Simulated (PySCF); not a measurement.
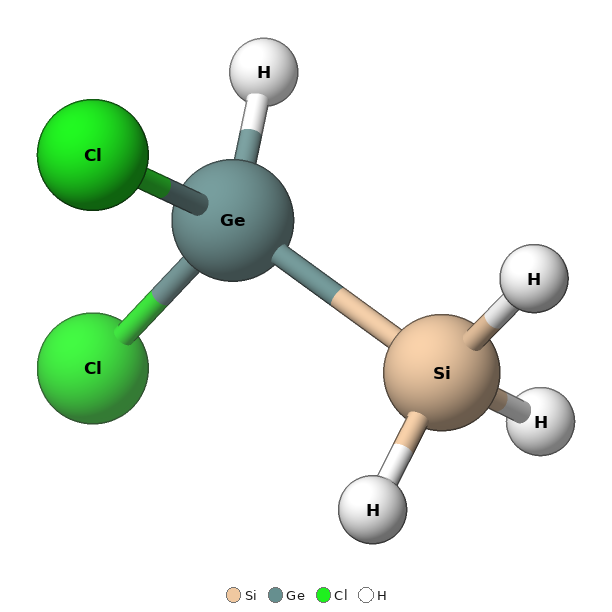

The computed structure is the end point of a PBE0-D3(BJ)/def2-SVP optimisation. No frequency run is at hand to confirm it as a minimum. Properties computed with PBE0-D3(BJ)/def2-SVP, gas phase (PySCF 2.14.0).

What does the calculation give?

The species is Cl₂GeH₄Si (`[SiH3][GeH]([Cl])[Cl]`).
- rotational constants: 2.012, 1.905, 1.135 GHz

Run time: the PBE0-D3(BJ)/def2-SVP geometry optimisation behind this (8 atoms in its input) took 45 s of wall time on one thread of Arm Neoverse V1, with a peak memory of 0.43 GiB. The host was shared with other jobs.
